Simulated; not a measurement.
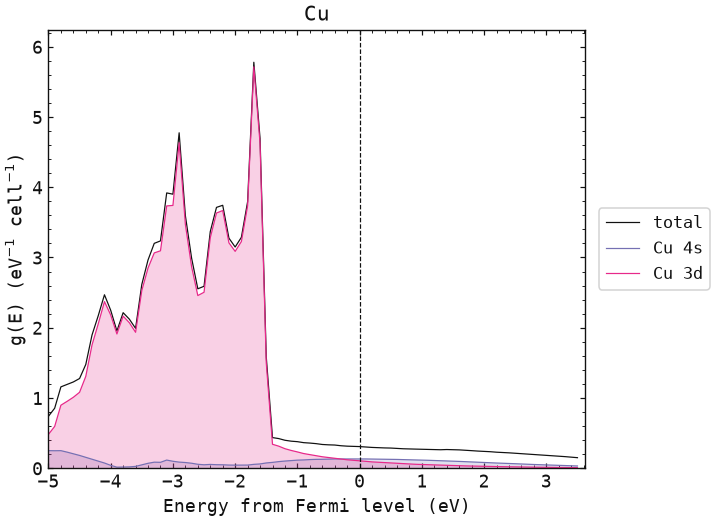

Density of states. Energies are counted from the Fermi level. The partial curves are projected on Löwdin-orthogonalised atomic shells; they sum to less than the total at higher energies, where shells without a projector contribute.

This input was run:

```
crystal:
  lattice:
    - [-1.2833956504, 1.2833956504, 1.8140484789]
    - [1.2833956504, -1.2833956504, 1.8140484789]
    - [1.2833956504, 1.2833956504, -1.8140484789]
  atoms:
    - { symbol: Cu, position: [0.5, 0.5, 0.0] }
basis:
  ecutwfc: 420
kpoints:
  mp_grid: { grid: [30, 30, 30] }
  band_path:
    path:
      - [[0.0, 0.0, 0.0], [0.0, 0.0, 0.5], [0.25, 0.25, 0.25], [0.0, 0.5, 0.0], [0.0, 0.0, 0.0], [0.5, 0.5, -0.5], [0.37513055, 0.62486945, -0.37513055]]
      - [[-0.37513055, 0.37513055, 0.37513055], [0.0, 0.0, 0.0]]
      - [[0.0, 0.0, 0.5], [-0.2502611, 0.2502611, 0.5]]
      - [[0.5, 0.5, -0.2502611], [0.5, 0.5, -0.5]]
    npoints: 14
hamiltonian:
  xc: lda
scf:
  occupations: { method: gaussian, width: 0.1 }
  n_extra_bands: 6
output:
  forces: true
  stress: true
  eigenvalues: true
  populations: true
  dos: { projected: true, de: 0.02, nscf_kmesh: { grid: [36, 36, 36] } }
  bader: true
  write_density: true
  write_potential: true
  elf: true
  volumetric_format: npy
```

Launched with:
```bash
dft run input.yaml --threads 1 --pin off --max-ram 2560MiB --backend cpu --events-out ev --progress --plain --runs-dir out
```

> Metal or insulator, and how many states lie at the Fermi level?

It is a metal. The density of states at the Fermi level is about 0.31 per eV and cell (mean within 0.25 eV).

> Where is the centre of the Cu 3d band?

Over the range shown, the centre of the Cu 3d weight lies 2.8 eV below the Fermi level, and the shell is essentially full.

> Which states dominate at the Fermi level?

By projected weight, the states within 0.3 eV of the Fermi level are Cu 4s (55 %) and Cu 3d (45 %); the projections cover about 80 % of the total there.

The cell is at −14 GPa in this functional.

The LDA single point behind this needed 44 s on one thread of Arm Neoverse V2, with a peak memory of 0.69 GiB. The host was shared, and the program was a development build.
